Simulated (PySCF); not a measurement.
**One shape, several levels: C2H3ClO (acetyl chloride)**

We compute a comparison of 6 runs (B3LYP/6-31G*, CAM-B3LYP/cc-pVDZ, M06-2X/cc-pVDZ, wB97M-V/cc-pVDZ, wB97X/cc-pVDZ, SCS-MP2/cc-pVDZ) of C2H3ClO (acetyl chloride). Input form: a Python script.

The calculation is run with PySCF 2.14.0.

1 further run of the same task is left out (set aside as unsound or not needed).

**1. The structure to begin with**

The species is C2H3ClO (7 atoms), meant as a singlet with charge 0. SMILES: `CC(=O)Cl`. The shape is that of a GFN2-xTB optimisation.

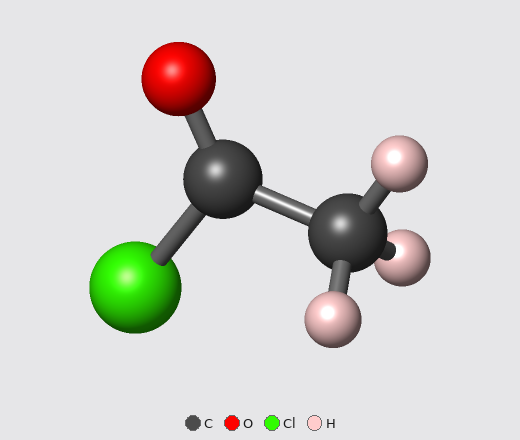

The structure, seen from a chosen angle (carbon dark grey, oxygen red, chlorine green, hydrogen pink).

**2. A single-point energy at B3LYP/6-31G(d) (spherical functions) (run 1)**

The input, geometry.xyz:

```xyz
7
C2H3ClO
C      0.139990     0.665100     0.105970
C      0.019340    -0.813610     0.022090
O      0.681950    -1.643530     0.542210
Cl    -1.330550    -1.297400    -1.028170
H      0.961280     0.926750     0.768770
H     -0.790450     1.089680     0.476020
H      0.318450     1.073010    -0.886890
```

The input, run.py:

```python
from pyscf import gto, dft

mol = gto.M(
    atom='geometry.xyz',
    spin=0,
    max_memory=1860,
    verbose=3,
    basis='6-31g*',
)

mf = dft.RKS(mol, xc='b3lyp')
mf.grids.level = 5
mf.conv_tol = 1e-10
mf.kernel()
if not mf.converged:
    mf = mf.newton().run(mf.mo_coeff, mf.mo_occ)

e_final = mf.e_tot
print('Final energy', e_final)
```

Launch:

```
$ OMP_NUM_THREADS=1 python run.py
```

What it wrote:

```text
converged SCF energy = -613.438082122234
Final energy -613.438082122234
```

It took 11 s on 1 thread of Arm Neoverse V2, shared host; peak memory 0.34 GiB.

**3. The energy at CAM-B3LYP/cc-pVDZ (run 2)**

The input, input.py:

```python
from pyscf import gto, dft

mol = gto.M(
    atom=[
    ('C', (0.139990, 0.665100, 0.105970)),
    ('C', (0.019340, -0.813610, 0.022090)),
    ('O', (0.681950, -1.643530, 0.542210)),
    ('Cl', (-1.330550, -1.297400, -1.028170)),
    ('H', (0.961280, 0.926750, 0.768770)),
    ('H', (-0.790450, 1.089680, 0.476020)),
    ('H', (0.318450, 1.073010, -0.886890)),
],
    basis='cc-pvdz',
    verbose=3,
    max_memory=1860,
)

mf = dft.RKS(mol, xc='cam-b3lyp')
mf.conv_tol = 1e-10
mf.grids.level = 5
mf.kernel()
if not mf.converged:
    mf = mf.newton().run(mf.mo_coeff, mf.mo_occ)

etot = mf.e_tot
print('E = %.10f Eh' % etot)
```

Launch:

```
$ OMP_NUM_THREADS=1 python input.py
```

What it wrote:

```text
converged SCF energy = -613.401699757867
E = -613.4016997579 Eh
```

It took 18 s on 1 thread of Arm Neoverse V2, shared host; peak memory 0.38 GiB.

Runs 3 to 4 aren't shown in full; the table further down has their settings and results.

**4. A single-point energy at wB97X/cc-pVDZ (run 5)**

The input, run.py:

```python
from pyscf import gto, dft

mol = gto.M(
    atom='''
C    0.139990   0.665100   0.105970
C    0.019340  -0.813610   0.022090
O    0.681950  -1.643530   0.542210
Cl  -1.330550  -1.297400  -1.028170
H    0.961280   0.926750   0.768770
H   -0.790450   1.089680   0.476020
H    0.318450   1.073010  -0.886890
''',
    verbose=3,
    charge=0,
    max_memory=1860,
    basis='cc-pvdz',
)

mf = dft.RKS(mol, xc='wb97x')
mf.grids.level = 5
mf.conv_tol = 1e-10
mf.kernel()
if not mf.converged:
    mf = mf.newton().run(mf.mo_coeff, mf.mo_occ)

energy = mf.e_tot
print(f'total energy: {energy:.8f} hartree')
```

Launch:

```
$ OMP_NUM_THREADS=1 python run.py
```

What it wrote:

```text
converged SCF energy = -613.420082100767
total energy: -613.42008210 hartree
```

Run time: 19 s. Hardware: 1 thread of Arm Neoverse V2, shared host; peak memory 0.38 GiB.

**5. The energy at SCS-MP2/cc-pVDZ (run 6)**

The input, start.xyz:

```xyz
7
C2H3ClO
C      0.139990     0.665100     0.105970
C      0.019340    -0.813610     0.022090
O      0.681950    -1.643530     0.542210
Cl    -1.330550    -1.297400    -1.028170
H      0.961280     0.926750     0.768770
H     -0.790450     1.089680     0.476020
H      0.318450     1.073010    -0.886890
```

The input, input.py:

```python
# CC(=O)Cl
from pyscf import gto, mp

mol = gto.M(
    atom='start.xyz',
    basis='cc-pvdz',
    max_memory=1860,
    charge=0,
    spin=0,
    verbose=3,
)

calc0 = mol.RHF()
calc0.conv_tol = 1e-10
calc0.kernel()
if not calc0.converged:
    calc0 = calc0.newton().run(calc0.mo_coeff, calc0.mo_occ)

pt = mp.MP2(calc0, frozen=8).run()
e_tot = calc0.e_tot + 1.2 * pt.e_corr_os + pt.e_corr_ss / 3
print('E(%s) = %.9f' % ('SCS-MP2', e_tot))
```

Launch:

```
$ OMP_NUM_THREADS=1 python input.py
```

What it wrote:

```text
converged SCF energy = -611.866186449023
E(RMP2) = -612.456713353913  E_corr = -0.590526904890188
E(SCS-RMP2) = -612.440817536579  E_corr = -0.574631087556094
E(SCS-MP2) = -612.440817537
```

Run time: 1.3 s. Hardware: 1 thread of Arm Neoverse V2, shared host; peak memory 0.16 GiB.

**6. Overview of the runs**

```tsv
run	level	nlc grid	integration grid	energy (Eh)	dipole moment (D) of the reference	HOMO energy (eV)	LUMO energy (eV)	wall time
1	B3LYP/6-31G* (spherical functions)	–	5	-613.438082	2.78	-8.05	-0.99	11 s
2	CAM-B3LYP/cc-pVDZ	–	5	-613.401700	2.71	-9.70	0.54	18 s
3	M06-2X/cc-pVDZ	–	5	-613.379229	2.77	-9.83	0.36	25 s
4	wB97M-V/cc-pVDZ	1	5	-613.380275	2.71	-10.63	1.63	66 s
5	wB97X/cc-pVDZ	–	5	-613.420082	2.77	-10.76	1.60	19 s
6	SCS-MP2/cc-pVDZ	–	–	-612.440818	3.08	-12.24	3.66	1.3 s
```

**7. Results**

| quantity | value |
| --- | --- |
| run 6: total energy | -612.44082 Eh |
| run 6: dipole moment (Hartree–Fock density) | 3.08 D |
| run 6: HOMO energy (Hartree–Fock orbitals) | -12.24 eV |
| run 6: LUMO energy (Hartree–Fock orbitals) | 3.66 eV |
| run 6: HOMO–LUMO gap (Hartree–Fock orbitals) | 15.90 eV |
| run 6: correlation energy (8 core orbitals frozen) | -574.6 mEh |

Over runs 1, 2, 3, 4, 5 the dipole moment (its size) runs from 2.71 D (wB97M-V/cc-pVDZ) to 2.78 D (B3LYP/6-31G*). The two ends differ in method and basis. Over runs 1, 2, 3, 4, 5 the HOMO–LUMO gap runs from 7.07 eV (B3LYP/6-31G*) to 12.36 eV (wB97X/cc-pVDZ). Totals of different functionals can't be ranked against each other. All runs together took 2.4 min, the longest 66 s.
